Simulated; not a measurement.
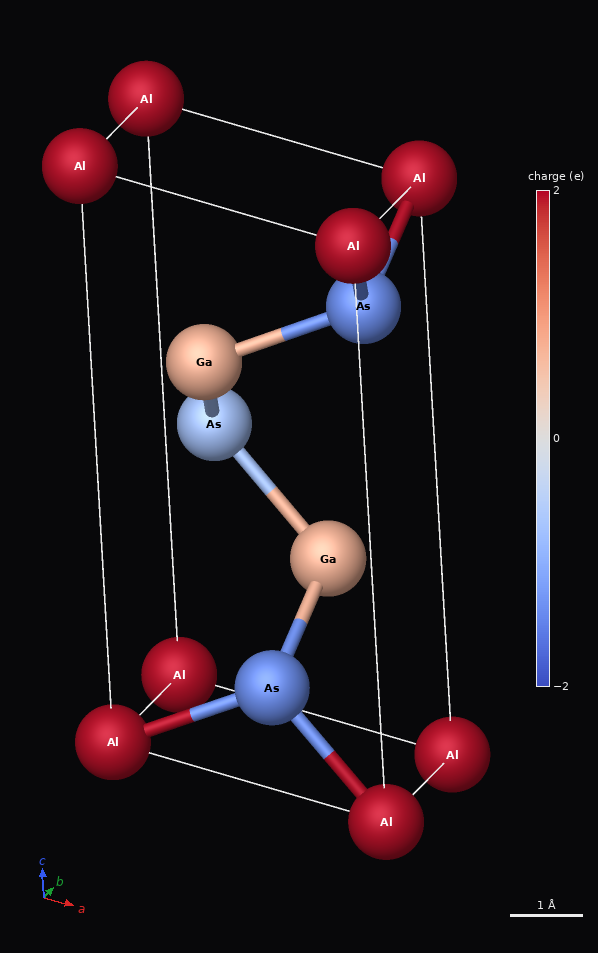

View slightly off an axis, drawn as a ball-and-stick model. The parallelepiped is the cell (the run's own, in a reduced setting). The atoms of this AlGa$_{2}$As$_{3}$ cell are coloured by their Bader charge.

Computational set-up: unnamed code, DFT PBE, scalar-relativistic, plane waves, PAW, plane-wave cutoff 420 eV, k-points about 0.22 Å⁻¹ apart, Gaussian smearing of 0.02 eV, no spin polarisation.

### What charges do the elements carry?

Most positive: Al; most negative: As. Charges: about Al +1.9 e; Ga +0.7 e; As -1.3 to -0.7 e.

Its origin is a structure type filled with these elements by a generator (whether the compound takes this form wasn't checked). Earlier steps of the study may have refined or changed the cell and positions. It went into a calculation with the program.

Run time: the PBE single point behind this (6 atoms in its input) took 3.1 min on one thread of Intel Xeon 6975P-C (Granite Rapids), with a peak memory of 1.4 GiB. The host was shared with other jobs. The program was a development build.
